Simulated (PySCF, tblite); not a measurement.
# C₅H₁₂F₂GeO: geometry, infrared bands and NMR shifts, part 2 of 2

tblite 0.8.0 and PySCF 2.14.0. Atoms count from 0.

## 4. NMR shieldings: PBE0/pcSseg-1

What the job is given:

```
{"job": {"kind": "nmr", "xc": "PBE0", "basis": "pcSseg-1"}, "charge": 0, "multiplicity": 1}
C     -1.632467    -0.523816    -1.522399
C     -1.297332    -0.226944    -0.061107
C     -2.363905     0.649254     0.585321
O     -0.063910     0.483331     0.037477
C      1.112029    -0.285352     0.029795
Ge     2.498196     1.044044    -0.471869
C      1.452615    -0.836233     1.402141
F      2.061953     0.127406     2.146112
F      2.367298    -1.826608     1.271771
H     -1.689956     0.408120    -2.078721
H     -0.867851    -1.151241    -1.975196
H     -2.586399    -1.039180    -1.588156
H     -1.215350    -1.175660     0.491717
H     -2.429846     1.593095     0.051496
H     -2.101160     0.857032     1.619203
H     -3.328839     0.151497     0.554384
H      1.040500    -1.140121    -0.651541
H      2.350788     1.315622    -1.934520
H      2.212451     2.281044     0.295976
H      3.869343     0.530655    -0.188709
H      0.602920    -1.219002     1.986353
```

Method: GIAO PBE0/pcSseg-1 NMR shielding, non-relativistic, gas phase.

What it wrote:

```text
coarse grid: 78760 points
cycle   1  E = -2548.4435545107  dE =  3.536e-01  |g| = 1.185e+00  |ddm| = 4.001e+00
cycle   2  E = -2548.2959792930  dE =  1.476e-01  |g| = 1.487e+00  |ddm| = 1.569e+00
cycle   3  E = -2548.6019747238  dE = -3.060e-01  |g| = 2.032e-01  |ddm| = 1.067e+00
cycle   4  E = -2548.6079654318  dE = -5.991e-03  |g| = 7.111e-02  |ddm| = 1.595e-01
cycle   5  E = -2548.6086355755  dE = -6.701e-04  |g| = 1.275e-02  |ddm| = 5.222e-02
cycle   6  E = -2548.6086583210  dE = -2.275e-05  |g| = 4.738e-03  |ddm| = 1.102e-02
cycle   7  E = -2548.6086616900  dE = -3.369e-06  |g| = 6.640e-04  |ddm| = 3.617e-03
final grid: 167960 points
cycle   8  E = -2548.6087039908  dE = -5.940e-08  |g| = 8.409e-04  |ddm| = 2.580e-03
cycle   9  E = -2548.6087038688  dE =  1.220e-07  |g| = 1.208e-03  |ddm| = 1.718e-03
cycle  10  E = -2548.6087041240  dE = -2.552e-07  |g| = 8.657e-05  |ddm| = 9.787e-04
cycle  11  E = -2548.6087041253  dE = -1.352e-09  |g| = 2.416e-05  |ddm| = 8.492e-05
cycle  12  E = -2548.6087041254  dE = -8.959e-11  |g| = 3.972e-06  |ddm| = 1.736e-05
converged SCF energy = -2548.6087041254

GIAO shielding tensors (ppm)
atom      isotropic    diamagn.    paramagn.     s11        s22        s33       span
  0 C      166.077     249.004     -82.927    145.817    164.784    187.631     41.814
  1 C      110.417     244.003    -133.586     77.772     94.981    158.497     80.725
  2 C      161.028     247.828     -86.800    141.963    154.227    186.893     44.930
  3 O      273.096     402.149    -129.053    244.894    257.885    316.509     71.615
  4 C      110.593     248.261    -137.668     82.177    106.124    143.478     61.301
  5 Ge    1568.649    2754.731   -1186.081   1501.189   1550.393   1654.366    153.176
  6 C       65.866     247.757    -181.892     49.221     67.785     80.591     31.370
  7 F      300.116     474.123    -174.007    221.777    332.064    346.507    124.730
  8 F      312.353     471.095    -158.742    203.750    329.605    403.703    199.953
  9 H       30.806      31.277      -0.470     27.933     28.722     35.765      7.831
 10 H       30.031      31.788      -1.756     25.101     29.979     35.014      9.913
 11 H       30.930      30.002       0.928     26.489     28.330     37.972     11.483
 12 H       28.278      33.650      -5.371     24.928     28.672     31.235      6.307
 13 H       30.421      30.802      -0.381     27.384     28.709     35.170      7.786
 14 H       30.209      30.870      -0.661     25.673     28.881     36.074     10.402
 15 H       30.768      29.442       1.326     26.406     28.219     37.679     11.273
 16 H       27.905      33.414      -5.509     24.258     29.011     30.446      6.188
 17 H       28.284      29.410      -1.126     21.459     23.683     39.710     18.251
 18 H       28.104      29.681      -1.577     21.660     23.769     38.882     17.222
 19 H       27.839      28.640      -0.801     20.486     23.318     39.714     19.228
 20 H       25.355      30.752      -5.396     22.787     25.062     28.217      5.430
```

Run time: 43 s. Hardware: 1 thread of AMD EPYC 9R45, shared host; peak memory 0.99 GiB.

Shifts follow as δ = σ(reference) − σ, with reference shieldings (ppm) from runs at the same level and on the same kind of geometry: 1H TMS 31.72, 13C TMS 186.9, 19F CFCl3 170.9, 17O H2O 336.1, 73Ge GeMe4 1331. The references are single molecules in the gas phase, so shifts against H2O, NH3, PH3, H3PO4 or CFCl3 are not on the usual liquid scales and can be off by tens of ppm. Atoms listed in one row are averaged.

```csv
atoms,environment,σ (ppm),δ (ppm)
C6,sp3 CH bonded to 2 F,65.9,121.1
C1,sp3 CH bonded to O,110.4,76.5
C4,sp3 CH bonded to Ge and O,110.6,76.3
C2,methyl carbon,161.0,25.9
C0,methyl carbon,166.1,20.8
H20,hydrogen on an sp3 CH bonded to 2 F,25.36,6.36
H16,hydrogen on an sp3 CH bonded to Ge and O,27.91,3.81
"H17, H18, H19",hydrogen on a germanium bonded to C,28.08,3.64
H12,hydrogen on an sp3 CH bonded to O,28.28,3.44
"H13, H14, H15",hydrogen on a methyl carbon,30.47,1.25
"H9, H10, H11",hydrogen on a methyl carbon,30.59,1.13
O3,ether oxygen,273.1,63.0
Ge5,"germanium bonded to C, 3 H",1569,-238
F7,fluorine of a CF2 group,300.1,-129.2
F8,fluorine of a CF2 group,312.4,-141.4
```

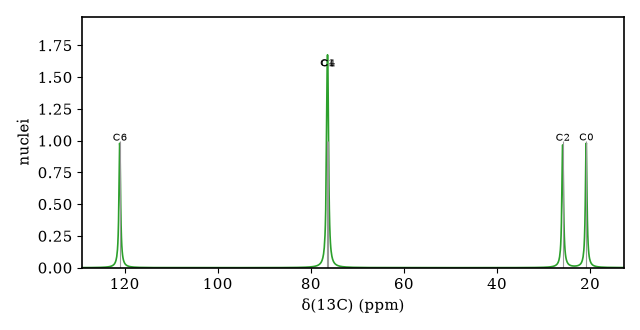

13C lines at the computed shifts, without couplings. Lines are broadened to a width of 0.40 ppm (Lorentzian).

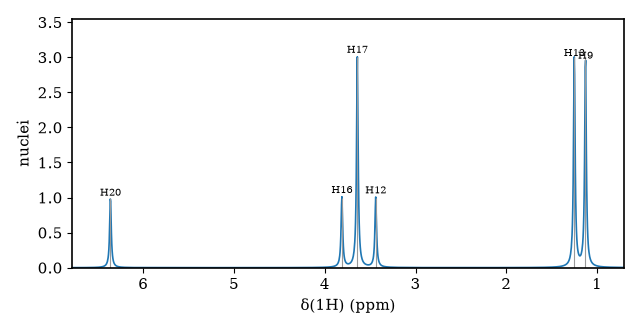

1H lines at the computed shifts, without couplings. Lines are broadened to a width of 0.02 ppm (Lorentzian).

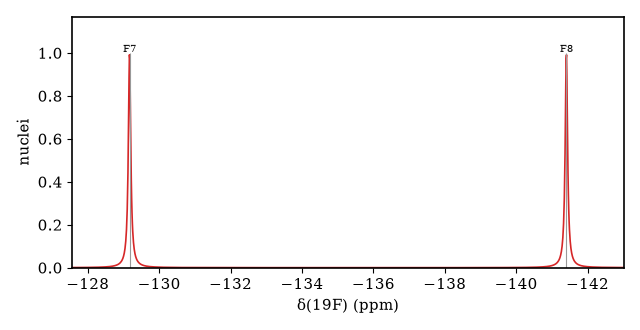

19F lines at the computed shifts, without couplings. Lines are broadened to a width of 0.08 ppm (Lorentzian).

Charges from the same density, by scheme (e):

```csv
atoms,Mulliken,IAO,Hirshfeld,ESP fit
C0,-0.22,-0.43,-0.13,-0.61
C1,-0.09,0.11,0.05,0.65
C2,-0.21,-0.42,-0.12,-0.61
O3,-0.52,-0.40,-0.13,-0.42
C4,-0.30,-0.18,-0.06,-0.03
Ge5,0.33,0.50,0.28,0.24
C6,0.59,0.43,0.13,0.25
F7,-0.31,-0.30,-0.09,-0.19
F8,-0.31,-0.31,-0.10,-0.21
```

Mulliken charges:

C0 -0.22; C1 -0.09; C2 -0.21; O3 -0.52; C4 -0.30; Ge5 0.33; C6 0.59; F7 -0.31; F8 -0.31; H9 0.12; H10 0.12; H11 0.11; H12 0.10; H13 0.12; H14 0.12; H15 0.11; H16 0.14; H17 -0.02; H18 0.00; H19 0.00; H20 0.11

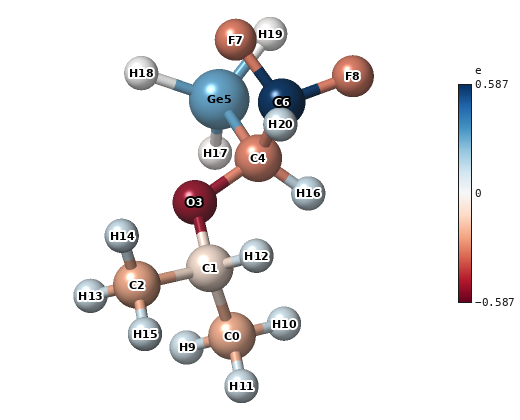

Mulliken charges, as colours on the atoms.

Mayer bond orders: C0–C1 1.04, C1–C2 1.05, C1–O3 0.86, O3–C4 0.86, C4–Ge5 0.80, C4–C6 0.95, C6–F7 0.93, C6–F8 0.94.

Orbitals, density, ELF and potential are computed afterwards from the orbital file.

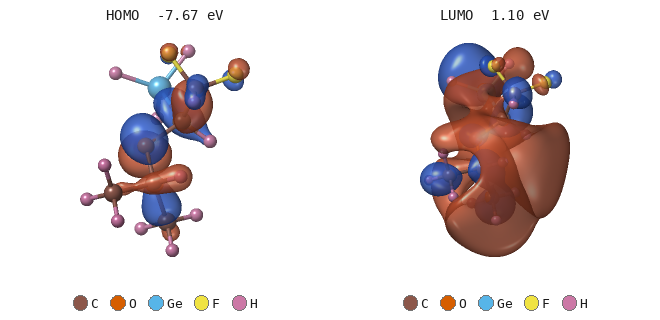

Frontier orbitals at PBE0/pcSseg-1; each surface holds 70 % of the orbital's density, blue and red mark the sign.

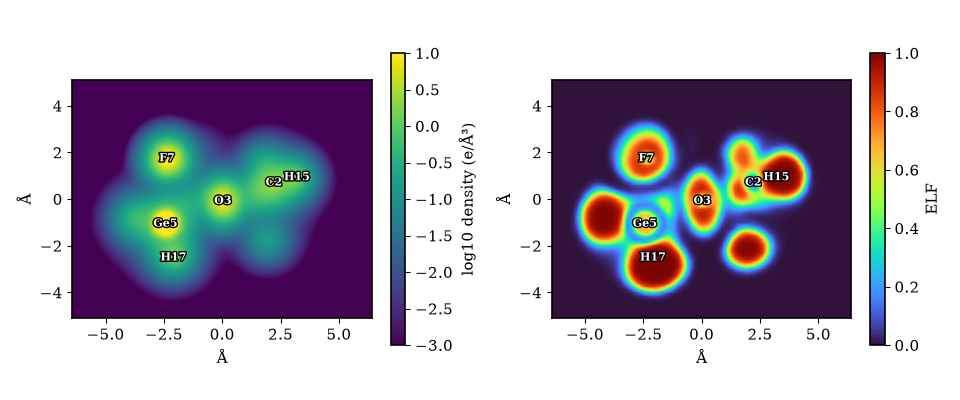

Density (left) and ELF (right) in a plane through or near 6 of the atoms.

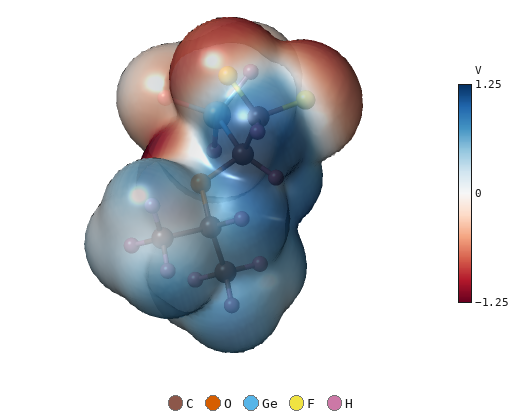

Electrostatic potential on the surface of density 0.002 e/bohr³; red is low, blue high. It runs from -1.08 V near O3 to 1.25 V near H20.

## 5. Outcome

The summary covers parts 1 to 2.

| quantity | value |
| --- | --- |
| strongest single infrared mode (GFN2-xTB) | 2096 cm⁻¹, 421 km/mol |
| zero-point energy (GFN2-xTB) | 98.9 kcal/mol |
| 13C shifts against TMS (PBE0/pcSseg-1) | 121.1, 76.5, 76.3, 25.9, 20.8 ppm |
| 1H shifts against TMS (PBE0/pcSseg-1, means over atoms taken as alike) | 6.36, 3.81, 3.64, 3.44, 1.25, 1.13 ppm |
| 17O shifts against H2O (PBE0/pcSseg-1) | 63.0 ppm |
| 73Ge shifts against GeMe4 (PBE0/pcSseg-1) | -238 ppm |
| 19F shifts against CFCl3 (PBE0/pcSseg-1) | -129.2, -141.4 ppm |
| surface potential, least and greatest | -1.08 V and 1.25 V |

**Reading.** Relaxing lowered the energy by 0.884 eV in 248 steps; the close pair that moved most is Ge5–H18, from 1.553 to 1.484 Å. All 57 modes are real, so the xTB geometry is a minimum. The strongest single mode, at 2096 cm⁻¹, moves mainly H19 and H17. GFN2-xTB is a fitted tight-binding method: band positions and strengths are rough. Its intensities can rank the bands wrongly. H20 (hydrogen on an sp3 CH bonded to 2 F) lies farthest downfield among hydrogen, at 6.36 ppm; its carbon carries F, an electronegative neighbour. At PBE0/pcSseg-1: The largest span, 200 ppm, is at F8, where the paramagnetic term is -159 ppm. Spin-orbit coupling is left out, which matters for shieldings and couplings at and beside the heavy atoms.
